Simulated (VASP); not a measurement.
# Bands of 2H-MoTe₂ monolayer along high-symmetry lines, by element

2H-MoTe₂ monolayer; a = 3.497 Å in the plane. A PBE calculation by VASP (a plane-wave cutoff of 350 eV and 12 × 12 × 1 k-points). The size of the dots shows how much of each state lies on each element, as shares of the weight projected on atoms.

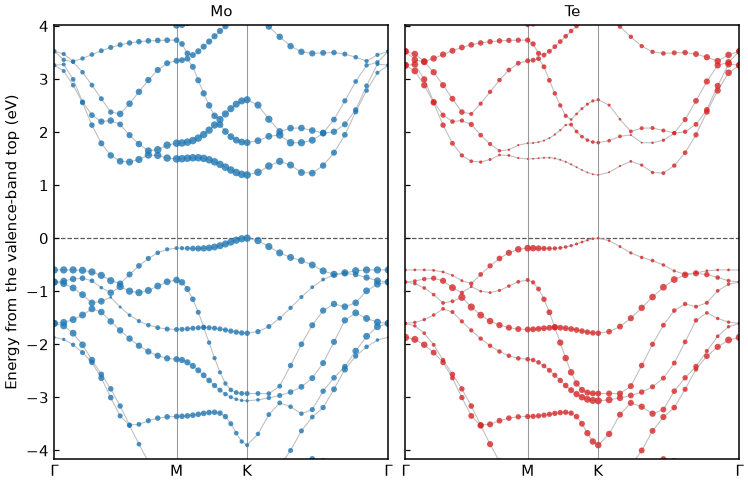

At the valence-band top, at K, 89 % of the weight lies on Mo and 11 % on Te. At the conduction-band bottom, at K, 94 % of the weight lies on Mo and 6 % on Te. Both band edges lie at K on this path. The gap is 1.19 eV and direct on this path, to within 0.01 eV. Gaps from PBE tend to fall short of measured ones, often by a third or more. Spin–orbit coupling is left out.

Run time: 13 s on 4 MPI ranks of Intel Xeon Platinum 8259CL at 2.50GHz (Skylake/Cascade Lake), shared host (VASP, SCF and bands, PBE+D3(BJ), Te2Mo, 3 atoms, k-mesh 12×12×1, cutoff 350 eV).
